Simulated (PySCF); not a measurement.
## NMR shielding calculation, with input and output: C$_{6}$H$_{9}$Cl$_{2}$FO

- system: C$_{6}$H$_{9}$Cl$_{2}$FO
- method: GIAO PBE0/6-31G* NMR shielding, non-relativistic, gas phase (PySCF 2.14.0)

The geometry comes from this level: GFN2-xTB. Figures and captions count atoms from 1; the log counts them from 0 in places.

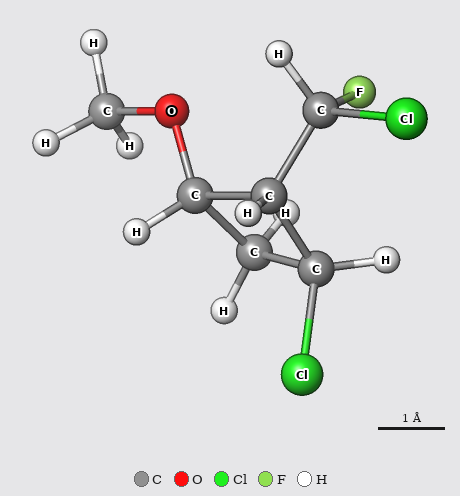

Figure 1. The structure as given in the input (ball-and-stick view, seen at a tilt).

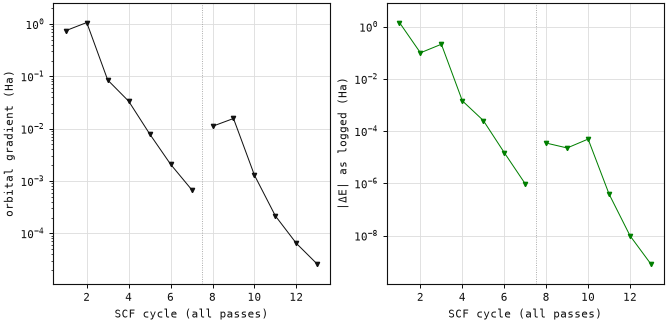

Figure 2. Convergence of the self-consistent field: orbital gradient and size of the energy change against the SCF cycle. The dotted line marks the change from a coarse to the final integration grid. The first 7 cycles use a coarse grid, the final grid takes over at cycle 8, and the field converges after 13 cycles in all.

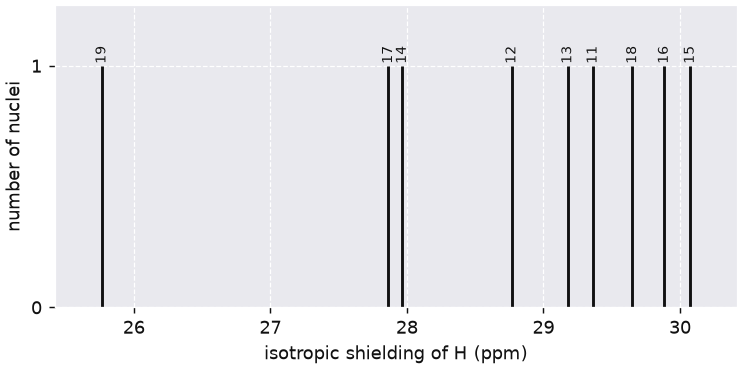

Figure 3. Isotropic shieldings of the hydrogen nuclei in this fixed geometry, labelled by atom number; shielding grows to the right, so chemical shift grows to the left. The least shielded is H19 (25.8 ppm), the most shielded H15 (30.1 ppm).

The input that produced these results follows, with the program's output.

Input file:
```
{"job": {"xc": "PBE0", "basis": "6-31G*", "kind": "nmr", "pop": false}, "charge": 0, "multiplicity": 1}
C      2.522538     0.622353    -0.493423
O      1.150639     0.914997    -0.357060
C      0.325259    -0.186688    -0.585511
C      0.231757    -1.274749     0.509904
C     -1.297523    -1.175018     0.448426
Cl    -2.046434    -2.502117    -0.454803
C     -1.180227     0.112737    -0.386711
C     -1.439914     1.373474     0.418062
F     -0.881511     1.297537     1.652153
Cl    -3.197493     1.599882     0.638617
H      2.748066     0.264852    -1.505147
H      3.052770     1.553407    -0.307650
H      2.844270    -0.132756     0.230656
H      0.525609    -0.620140    -1.575887
H      0.656351    -2.245666     0.269964
H      0.616791    -0.918656     1.463210
H     -1.829115    -1.088440     1.394963
H     -1.777100     0.148584    -1.297369
H     -1.034535     2.265658    -0.069858
```

The first line tells a small driver script what to run in PySCF; the rest is the geometry in Å.

Run as:
```bash
OMP_NUM_THREADS=1 python <driver script> task.json out
```

The program's output:
```
coarse grid: 17520 points
cycle   1  E = -1328.6472840490  dE =  1.440e+00  |g| = 7.461e-01  |ddm| = 4.131e+00
cycle   2  E = -1328.5477575120  dE =  9.953e-02  |g| = 1.068e+00  |ddm| = 1.621e+00
cycle   3  E = -1328.7598387262  dE = -2.121e-01  |g| = 8.498e-02  |ddm| = 9.920e-01
cycle   4  E = -1328.7612814343  dE = -1.443e-03  |g| = 3.345e-02  |ddm| = 1.160e-01
cycle   5  E = -1328.7615355882  dE = -2.542e-04  |g| = 7.942e-03  |ddm| = 3.875e-02
cycle   6  E = -1328.7615505290  dE = -1.494e-05  |g| = 2.083e-03  |ddm| = 1.117e-02
cycle   7  E = -1328.7615514838  dE = -9.548e-07  |g| = 6.849e-04  |ddm| = 2.673e-03
final grid: 161904 points
cycle   8  E = -1328.6857424656  dE = -3.476e-05  |g| = 1.109e-02  |ddm| = 2.874e-02
cycle   9  E = -1328.6857198942  dE =  2.257e-05  |g| = 1.563e-02  |ddm| = 2.243e-02
cycle  10  E = -1328.6857692839  dE = -4.939e-05  |g| = 1.287e-03  |ddm| = 1.366e-02
cycle  11  E = -1328.6857696691  dE = -3.852e-07  |g| = 2.142e-04  |ddm| = 1.634e-03
cycle  12  E = -1328.6857696789  dE = -9.758e-09  |g| = 6.405e-05  |ddm| = 2.865e-04
cycle  13  E = -1328.6857696797  dE = -7.958e-10  |g| = 2.561e-05  |ddm| = 8.953e-05
converged SCF energy = -1328.6857696797

GIAO shielding tensors (ppm)
atom      isotropic    diamagn.    paramagn.     s11        s22        s33       span
  0 C      142.078     244.146    -102.068    111.126    122.821    192.287     81.161
  1 O      306.820     391.309     -84.489    286.653    302.329    331.477     44.825
  2 C      126.156     240.529    -114.374    101.712    111.768    164.986     63.274
  3 C      156.381     251.677     -95.296    137.618    153.453    178.071     40.453
  4 C      147.649     249.999    -102.350    119.613    146.934    176.400     56.787
  5 Cl     805.133    1145.763    -340.630    603.297    756.955   1055.146    451.850
  6 C      138.073     250.434    -112.361    128.950    133.401    151.868     22.917
  7 C       94.001     241.162    -147.161     61.111     96.503    124.391     63.280
  8 F      343.823     474.393    -130.570    277.349    332.246    421.874    144.525
  9 Cl     756.539    1144.302    -387.763    443.964    774.682   1050.971    607.007
 10 H       29.361      28.499       0.862     25.715     26.640     35.729     10.014
 11 H       28.767      28.687       0.080     24.400     26.478     35.421     11.021
 12 H       29.176      28.931       0.245     24.855     27.426     35.247     10.392
 13 H       27.964      30.269      -2.305     24.048     29.286     30.560      6.512
 14 H       30.073      30.856      -0.782     25.640     29.513     35.068      9.428
 15 H       29.883      31.142      -1.259     27.687     28.345     33.617      5.930
 16 H       27.863      29.605      -1.742     22.895     28.574     32.120      9.225
 17 H       29.651      30.784      -1.133     26.645     30.320     31.989      5.343
 18 H       25.764      27.773      -2.009     21.388     27.019     28.885      7.497
```

Key numbers:

| quantity | value |
| --- | --- |
| outcome | converged |
| total energy | −1328.685770 hartree |
| HOMO | −7.51 eV |
| LUMO | 0.65 eV |
| dipole moment | 3.33 D |
| isotropic shielding, C | 94.0 to 156.4 ppm |
| isotropic shielding, O | 306.8 ppm |
| isotropic shielding, Cl | 756.5 to 805.1 ppm |
| isotropic shielding, F | 343.8 ppm |
| isotropic shielding, H | 25.8 to 30.1 ppm |
| hardware | 1 CPU thread, shared host |
| wall time | 24 s |
| peak memory | 0.93 GiB |

Hardware: one thread of AMD EPYC 7B13. The machine was shared with other jobs.
